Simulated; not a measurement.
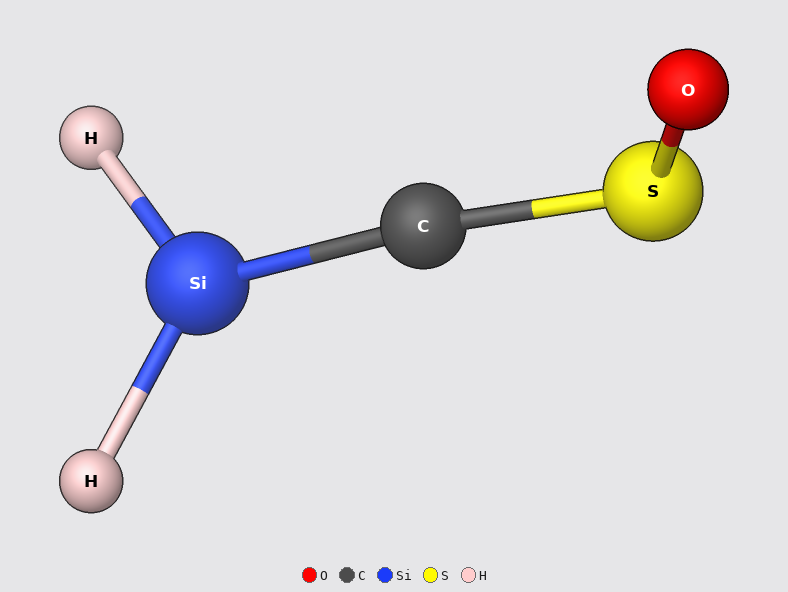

The computed structure is the end point of a PBE0-D4/def2-TZVP optimisation. No frequency run is at hand to confirm it as a minimum. Properties computed with RKS PBE0-D4/def2-TZVPP.

Predict the main results.

The species is CH2OSSi.
- HOMO energy (Kohn–Sham orbital): −7.42 eV
- LUMO energy (Kohn–Sham orbital): −2.46 eV
- HOMO–LUMO gap: 4.96 eV

The PBE0-D4/def2-TZVPP run behind this (6 atoms in its input) took 2.4 s on 2 threads of AMD EPYC 7R43. The host was shared, so the time is rough. The program was a development build.
